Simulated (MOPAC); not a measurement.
# B2NH5 (SMILES BNB): PM6-D3H4X

What is the adiabatic ionisation energy of B2NH5 at PM6-D3H4X? 

The results are computed with MOPAC 23.2.5.

3 further runs of the same task are left out: 3 set aside as unsound or not needed.

**1. The structure to begin with**

B2NH5 has 8 atoms, charge 0, and is taken as a singlet. SMILES: `BNB`. All atoms were displaced at random from a relaxed shape. The run starts from this shape.

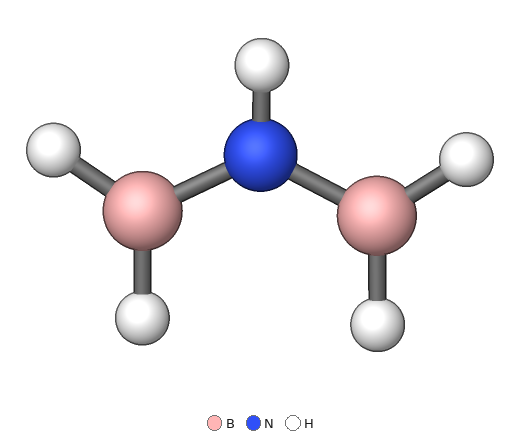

The structure, seen from a chosen angle (boron pink, nitrogen blue, hydrogen white).

**2. A geometry optimisation at PM6-D3H4X**

Input file run.mop:

```
PM6-D3H4X GNORM=0.02 GRADIENTS CYCLES=300 PRECISE DISP AUX(PRECISION=6) THREADS=1
B2H5N charge 0

B -0.835525 1 0.673512 1 -0.701453 1
N 0.266116 1 0.393395 1 0.170921 1
B 0.715188 1 -0.924502 1 0.581953 1
H -1.444857 1 -0.271147 1 -1.162104 1
H -1.096925 1 1.794175 1 -0.960984 1
H 0.770257 1 1.188187 1 0.521832 1
H 1.633107 1 -1.017521 1 1.316107 1
H 0.109677 1 -1.864577 1 0.148676 1
```

Command:

```console
$ mopac run.mop
```

run.out:

```text
MOPAC v23.2.5
PM6-D3H4X CALCULATION RESULTS
[...]
 *  GNORM      - EXIT WHEN GRADIENT NORM DROPS BELOW 0.020
[...]
           Empirical Formula: H5 N B2  =     8 atoms
      MOLECULAR POINT GROUP   :   C2v
[...]
 CYCLE:     1 TIME:   0.008 TIME LEFT:  2.00D  GRAD.:    52.419 HEAT: -16.96909
[...]
 CYCLE:    31 TIME:   0.000 TIME LEFT:  2.00D  GRAD.:     0.019 HEAT: -18.47813
[...]
     SCF FIELD WAS ACHIEVED
[...]
                              SUM =        -18.47813 KCAL/MOL = FINAL HEAT OF FORMATION
          TOTAL ENERGY            =       -359.04687 EV
          ELECTRONIC ENERGY       =      -1035.63081 EV
          CORE-CORE REPULSION     =        676.58394 EV
          COSMO AREA              =         92.32 SQUARE ANGSTROMS
          COSMO VOLUME            =         75.18 CUBIC ANGSTROMS
          GRADIENT NORM           =          0.01906          =       0.00674 PER ATOM
          IONIZATION POTENTIAL    =         10.919702 EV
          HOMO LUMO ENERGIES (EV) =        -10.920 -0.264
          NO. OF FILLED LEVELS    =          8
          MOLECULAR WEIGHT        =         40.6662         POINT GROUP:  C2v
[...]
                             CARTESIAN COORDINATES
   1    B       -0.810055743     0.625976414    -0.686562170
   2    N        0.291422880     0.427000960     0.190428981
   3    B        0.671496669    -0.895924050     0.547304334
   4    H       -1.400187366    -0.318898901    -1.110703158
   5    H       -1.119652539     1.739841981    -0.979100397
   6    H        0.798061208     1.216076750     0.555382137
   7    H        1.597132852    -1.050758078     1.283082288
   8    H        0.061240733    -1.820337717     0.106849016
           Empirical Formula: H5 N B2  =     8 atoms
      MOLECULAR POINT GROUP   :   C2v
[...]
              NET ATOMIC CHARGES AND DIPOLE CONTRIBUTIONS
  ATOM NO.   TYPE          CHARGE      No. of ELECS.   s-Pop       p-Pop
    1          B          -0.073436        3.0734     1.12178     1.95166
    2          N          -0.311216        5.3112     1.46139     3.84983
    3          B          -0.073451        3.0735     1.12179     1.95166
    4          H           0.065580        0.9344     0.93442
    5          H           0.046974        0.9530     0.95303
    6          H           0.232983        0.7670     0.76702
    7          H           0.046987        0.9530     0.95301
    8          H           0.065580        0.9344     0.93442
 DIPOLE           X         Y         Z       TOTAL
 POINT-CHG.     0.192     0.299     0.138     0.382
 HYBRID         0.411     0.640     0.296     0.816
 SUM            0.603     0.939     0.434     1.198
[...]
 * JOB ENDED NORMALLY *
[...]
```

It took 0.06 s on 1 thread of Arm Neoverse V1, shared host.

Step by step:

```tsv
step	energy from the first frame kept (eV)	largest force (eV/Å)
0	0.0000	1.5396
2	-0.0460	0.6002
4	-0.0545	0.1939
6	-0.0573	0.2266
8	-0.0592	0.0967
10	-0.0623	0.1055
12	-0.0646	0.0357
14	-0.0650	0.0237
16	-0.0652	0.0159
18	-0.0653	0.0185
20	-0.0654	0.0117
22	-0.0654	0.0042
24	-0.0654	0.0021
26	-0.0654	0.0007
28	-0.0654	0.0014
30	-0.0654	0.0004
```

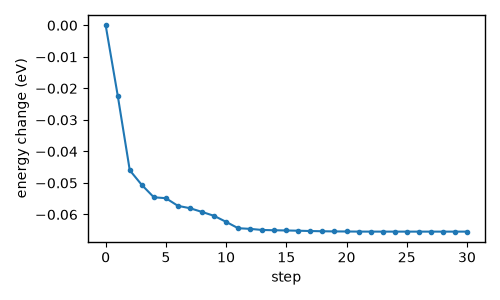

Energy along the run.

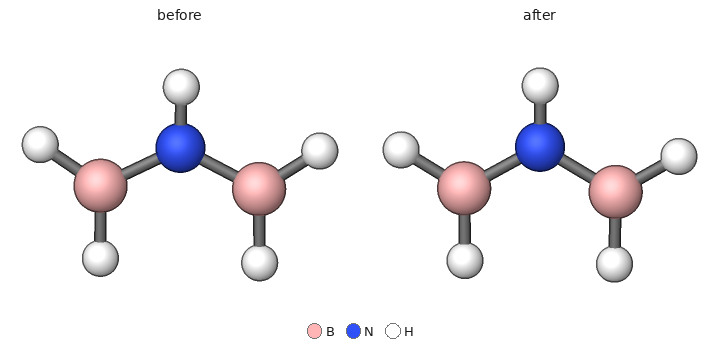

Before and after, at one scale.

After the run. Bond lengths: B1–N2 1.422 Å, N2–B3 1.422 Å, B1–H4 1.192 Å, B1–H5 1.193 Å, N2–H6 1.006 Å, B3–H7 1.193 Å, B3–H8 1.192 Å. Angles: B1–N2–B3 119.5°, B1–N2–H6 120.3°, B3–N2–H6 120.3°, N2–B1–H4 119.5°, N2–B1–H5 118.9°, N2–B3–H7 118.9°, N2–B3–H8 119.5°, H4–B1–H5 121.6°, H7–B3–H8 121.6°.

**3. The doublet cation: a geometry optimisation at PM6-D3H4X**

Input file run.mop:

```
PM6-D3H4X CHARGE=1 DISP GNORM=0.05 DOUBLET UHF CYCLES=300 AUX(PRECISION=9) THREADS=1
B2H5N

B     -0.810056 +1     0.625976 +1    -0.686562 +1
N      0.291423 +1     0.427001 +1     0.190429 +1
B      0.671497 +1    -0.895924 +1     0.547304 +1
H     -1.400187 +1    -0.318899 +1    -1.110703 +1
H     -1.119653 +1     1.739842 +1    -0.979100 +1
H      0.798061 +1     1.216077 +1     0.555382 +1
H      1.597133 +1    -1.050758 +1     1.283082 +1
H      0.061241 +1    -1.820338 +1     0.106849 +1
```

Command:

```console
$ mopac run.mop
```

run.out, shortened:

```text
MOPAC v23.2.5
PM6-D3H4X CALCULATION RESULTS
[...]
 *  GNORM      - EXIT WHEN GRADIENT NORM DROPS BELOW 0.050
[...]
           Empirical Formula: H5 N B2  =     8 atoms
      MOLECULAR POINT GROUP   :   C2v
[...]
 CYCLE:     1 TIME:   0.000 TIME LEFT:  2.00D  GRAD.:   103.346 HEAT:  229.7424
[...]
 CYCLE:    48 TIME:   0.008 TIME LEFT:  2.00D  GRAD.:     0.038 HEAT:  209.0184
[...]
     SCF FIELD WAS ACHIEVED
[...]
                              SUM =        209.01842 KCAL/MOL = FINAL HEAT OF FORMATION
          TOTAL ENERGY            =       -349.36278 EV
          ELECTRONIC ENERGY       =      -1019.46388 EV
          CORE-CORE REPULSION     =        670.10110 EV
          COSMO AREA              =         93.05 SQUARE ANGSTROMS
          COSMO VOLUME            =         75.61 CUBIC ANGSTROMS
          GRADIENT NORM           =          0.03785          =       0.01338 PER ATOM
          IONIZATION POTENTIAL    =         16.114533 EV
          ALPHA SOMO LUMO (EV)    =        -16.115 -5.553
          BETA  SOMO LUMO (EV)    =        -16.298 -8.128
          NO. OF ALPHA ELECTRONS  =          8
          NO. OF BETA  ELECTRONS  =          7
          MOLECULAR WEIGHT        =         40.6662         POINT GROUP:  Cs
[...]
                             CARTESIAN COORDINATES
[...]
              NET ATOMIC CHARGES AND DIPOLE CONTRIBUTIONS
  ATOM NO.   TYPE          CHARGE      No. of ELECS.   s-Pop       p-Pop
    1          B           0.417850        2.5821     1.00316     1.57899
    2          N          -0.420641        5.4206     1.48483     3.93581
    3          B           0.196789        2.8032     1.12295     1.68027
    4          H           0.189865        0.8101     0.81013
    5          H           0.186783        0.8132     0.81322
    6          H           0.312006        0.6880     0.68799
    7          H           0.076783        0.9232     0.92322
    8          H           0.040565        0.9594     0.95944
 DIPOLE           X         Y         Z       TOTAL
 POINT-CHG.    -2.711     1.417    -2.223     3.782
 HYBRID        -0.010     0.800    -0.033     0.801
 SUM           -2.721     2.217    -2.257     4.172
[...]
                    (S**2)  =    0.757349
[...]
 * JOB ENDED NORMALLY *
[...]
```

Run time: 0.1 s. Hardware: 1 thread of Arm Neoverse V1, shared host.

The path in brief:

```tsv
step	energy from the first frame kept (eV)	largest force (eV/Å)
0	0.0000	2.6143
2	-0.3500	1.7617
4	-0.4758	1.1850
6	-0.5718	0.6751
8	-0.7029	1.6146
10	-0.8133	0.5802
12	-0.8587	0.4173
14	-0.8791	0.1700
16	-0.8850	0.0810
18	-0.8889	0.1014
20	-0.8916	0.1261
22	-0.8943	0.0472
24	-0.8968	0.0566
26	-0.8981	0.0540
28	-0.8985	0.0269
30	-0.8986	0.0104
32	-0.8986	0.0038
34	-0.8986	0.0040
36	-0.8986	0.0041
38	-0.8987	0.0039
40	-0.8987	0.0020
42	-0.8987	0.0014
44	-0.8987	0.0020
46	-0.8987	0.0015
47	-0.8987	0.0009
```

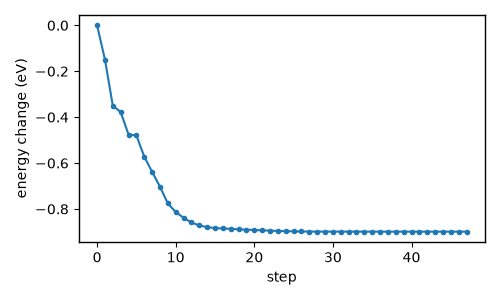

Energy along the run.

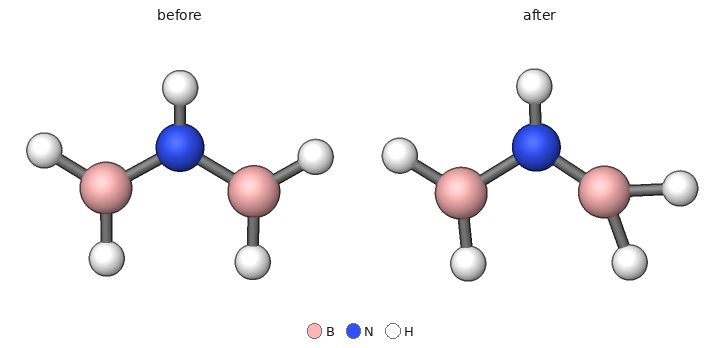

Before and after, at one scale.

After the run. Bond lengths: B1–N2 1.347 Å, N2–B3 1.484 Å, B1–H4 1.252 Å, B1–H5 1.262 Å, N2–H6 1.025 Å, B3–H7 1.190 Å, B3–H8 1.190 Å. Angles: B1–N2–B3 114.2°, B1–N2–H6 124.9°, B3–N2–H6 120.8°, N2–B1–H4 142.6°, N2–B1–H5 143.1°, N2–B3–H7 116.2°, N2–B3–H8 117.1°, H4–B1–H5 74.4°, H7–B3–H8 126.6°.

**4. Summary of results**

Level: PM6-D3H4X.

```
                                                               quantity           value
                              run 1, PM6-D3H4X: total energy at the end    -13.19473 Eh
                                        run 1, PM6-D3H4X: dipole moment          1.20 D
                                          run 1, PM6-D3H4X: HOMO energy       -10.92 eV
                                          run 1, PM6-D3H4X: LUMO energy        -0.26 eV
                                        run 1, PM6-D3H4X: HOMO–LUMO gap        10.66 eV
                                    run 1, PM6-D3H4X: dispersion energy    -1.09 kJ/mol
                                    run 1, PM6-D3H4X: heat of formation  -18.5 kcal/mol
                                doublet cation: total energy at the end    -12.83885 Eh
                             doublet cation: HOMO energy (over α and β)       -16.11 eV
                             doublet cation: LUMO energy (over α and β)        -8.13 eV
                                      doublet cation: dispersion energy    -1.36 kJ/mol
                                      doublet cation: heat of formation  209.0 kcal/mol
                                                   doublet cation: ⟨S²⟩           0.757
adiabatic ionisation energy (to the doublet cation, no zero-point term)        9.865 eV
```

**Reading.** The adiabatic ionisation energy (to the doublet cation, no zero-point term) is 9.87 eV (227 kcal/mol). The optimisation (run 1, PM6-D3H4X) took 30 steps and changed the energy by -0.065 eV. The optimisation (doublet cation) took 47 steps and changed the energy by -0.899 eV.
